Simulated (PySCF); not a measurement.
Frequency calculation of CH5FSi

CH5FSi, computed with RKS PBE0-D4/def2-TZVP, density fitting (PySCF 2.14.0).

The geometry comes from this level: PBE0-D4/def2-TZVP.

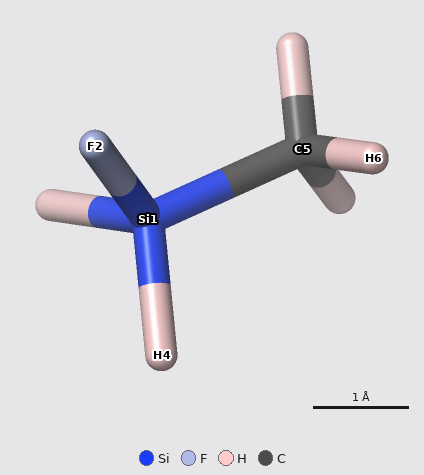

**Figure 1.** The structure as given in the input (stick view, seen at a tilt; atoms are numbered from 1 in the order of the input). Bond lengths as drawn: C–H 1.09 Å, C–Si 1.85 Å, F–Si 1.60 Å and H–Si 1.48 Å.

Input file:
```python
import json, numpy as np
from pyscf import gto, scf, dft, mp, cc
EV, BOHR = 27.211386245988, 0.529177210903
mol = gto.M(atom="""
Si -0.012131 -0.504012 -0.792528
F 1.162927 0.544941 -1.097293
H 0.170137 -1.650197 -1.718732
H -1.298818 0.177021 -1.084967
C 0.085876 -1.039715 0.979056
H -0.032440 -0.189130 1.653958
H -0.709215 -1.758663 1.196571
H 1.043966 -1.518940 1.192197
""", basis="def2-tzvp", charge=0, spin=0, max_memory=8670, verbose=0)
def mean_field(mol, dm=None):
    mf = dft.RKS(mol, xc="pbe0").density_fit()
    mf.conv_tol = 1e-9; mf.grids.level = 4
    mf.kernel(dm0=dm)
    if not mf.converged: mf = mf.newton().run(mf.mo_coeff, mf.mo_occ)
    assert mf.converged
    return mf
def d4(mol):
    from pyscf.dispersion.dftd4 import DFTD4Dispersion
    real = gto.M(atom=[(mol.atom_pure_symbol(i), mol.atom_coord(i)) for i in range(8)], unit='B', charge=mol.charge, spin=None, basis='def2-svp', verbose=0)
    r = DFTD4Dispersion(real, xc="pbe0", atm=True).get_dispersion(grad=True); return r["energy"], r["gradient"]
def energy_and_gradient(mol, dm=None):
    mf = mean_field(mol, dm); e, g = d4(mol)
    return mf, (mf.e_tot + e) * EV, (mf.nuc_grad_method().kernel()[:8] + g) * EV / BOHR
out = {}
from pyscf.hessian import thermo
mf = mean_field(mol); n = mol.natm; h = mf.Hessian().kernel(); x0 = mol.atom_coords()
for i in range(n):
    for a in range(3):
        g = []
        for s in (1, -1):
            x = x0.copy(); x[i, a] += s * 0.005; g.append(d4(mol.set_geom_(x, unit='B', inplace=False))[1])
        h[i, :, a, :] += (g[0] - g[1]) / 0.01
for i in range(n): h[i, i] -= h[i].sum(0)  # translational sum rule: the analytic Hessian lacks the grid's response
w = thermo.harmonic_analysis(mol, h, imaginary_freq=False)['freq_wavenumber']; r = w[w > 0] * 1.239842e-4; T = [298.15, 498.15, 698.15, 898.15]
print("Vibrations: " + " ".join(f"{a:.2f}" for a in w) + f" cm⁻¹, zero-point energy {r.sum() / 2:.6f} eV")
A = [r.sum() / 2 + 8.617333e-5 * t * np.log(1 - np.exp(-r / 8.617333e-5 / t)).sum() for t in T]
out.update(energy=(mf.e_tot + d4(mol)[0]) * EV, converged=True, hessian=(h.transpose(0, 2, 1, 3).reshape(3 * n, -1) * EV / BOHR**2).round(5).tolist(), temperatures=T, free_energy=A)
out['s2'] = mf.spin_square()[0]; out['nelec'] = mol.nelec
print(f"Total energy {out['energy']:.6f} eV, <S^2> {out['s2']:.4f}")
json.dump(out, open("out.json", "w"), default=float)
```

Run on 4 threads of Arm Neoverse V1, 23 GiB of memory available, shared host.

Launched with:
```bash
OMP_NUM_THREADS=4 python run.py
```

Output:
```
Vibrations: 160.12 243.92 501.16 682.56 731.58 766.19 863.59 879.64 953.17 971.83 1280.76 1443.00 1448.14 2229.63 2231.06 3050.69 3133.62 3143.77 cm⁻¹, zero-point energy 1.532100 eV
Total energy -11709.609736 eV, <S^2> 0.0000
```

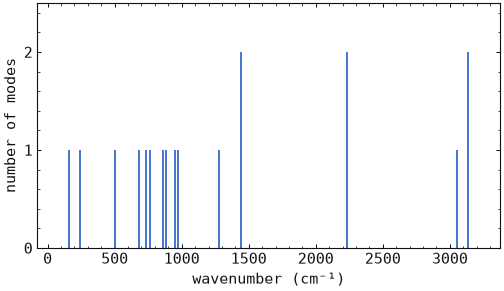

**Figure 2.** Harmonic vibrational wavenumbers from the force constants; neighbouring modes closer than 14 cm⁻¹ are counted in one stick. 18 modes from 160 to 3144 cm⁻¹, none imaginary.

Summary:

| quantity | value |
| --- | --- |
| outcome | converged |
| total energy | −11709.6097 eV |
| wall time | 1.9 min (CPU time 7.1 min) |
| peak memory | 1.7 GiB |
